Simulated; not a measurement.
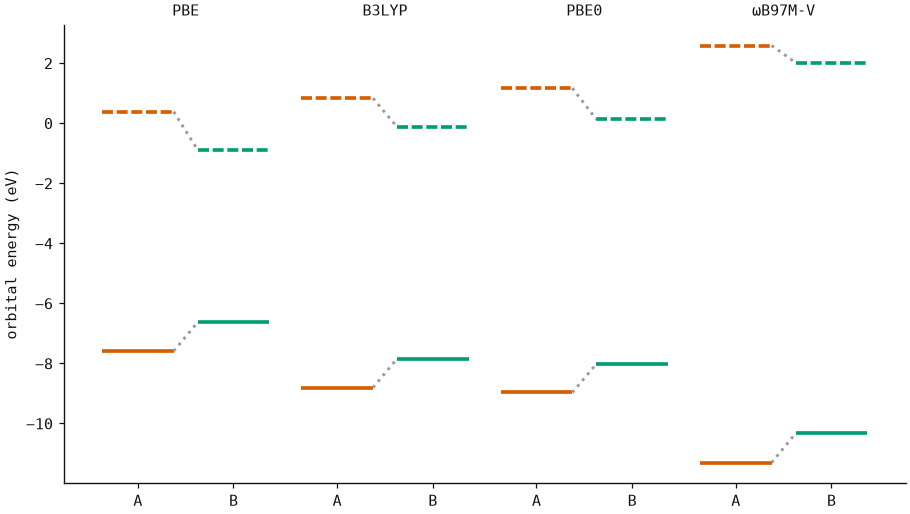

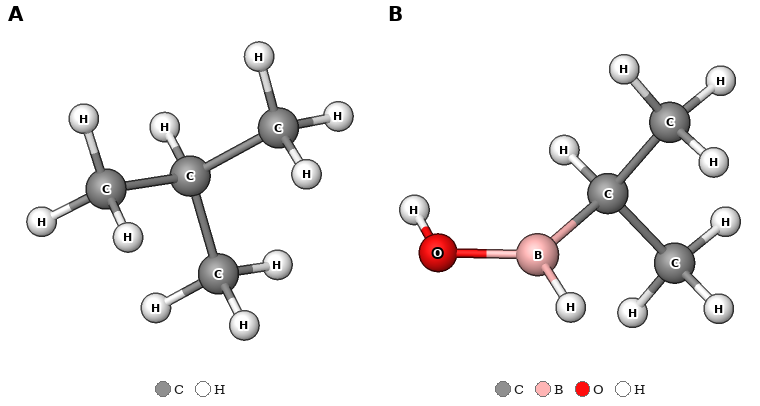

One change: A, C₄H₁₀ (SMILES CC(C)C), becomes B, C₃H₉BO (SMILES CC(C)BO). CH₃ on C is replaced by BH₂O (bound through B). HOMO (solid) and LUMO (dashed) computed in def2-TZVPP at PBE0-D4/def2-TZVP geometries, both minima by their frequencies, gas phase. Empty levels above zero depend strongly on the basis.

Question: What does the change do to HOMO and LUMO?

Answer: PBE: the HOMO rises by 0.95 eV, the LUMO falls by 1.27 eV, and the separation goes from 7.97 to 5.75 eV. B3LYP: the HOMO rises by 0.96 eV, the LUMO falls by 0.95 eV, and the separation goes from 9.63 to 7.73 eV. PBE0: the HOMO rises by 0.95 eV, the LUMO falls by 1.03 eV, and the separation goes from 10.14 to 8.16 eV. ωB97M-V: the HOMO rises by 0.97 eV, the LUMO falls by 0.57 eV, and the separation goes from 13.89 to 12.35 eV.

Question: Do the functionals agree on the effect?

Answer: They agree on the direction for both levels; the HOMO shift lies between 0.95 and 0.97 eV and the LUMO shift between −1.27 and −0.57 eV, while the separations themselves differ by up to 6.6 eV between functionals.

Known limits of this run: one conformer of each flexible molecule.
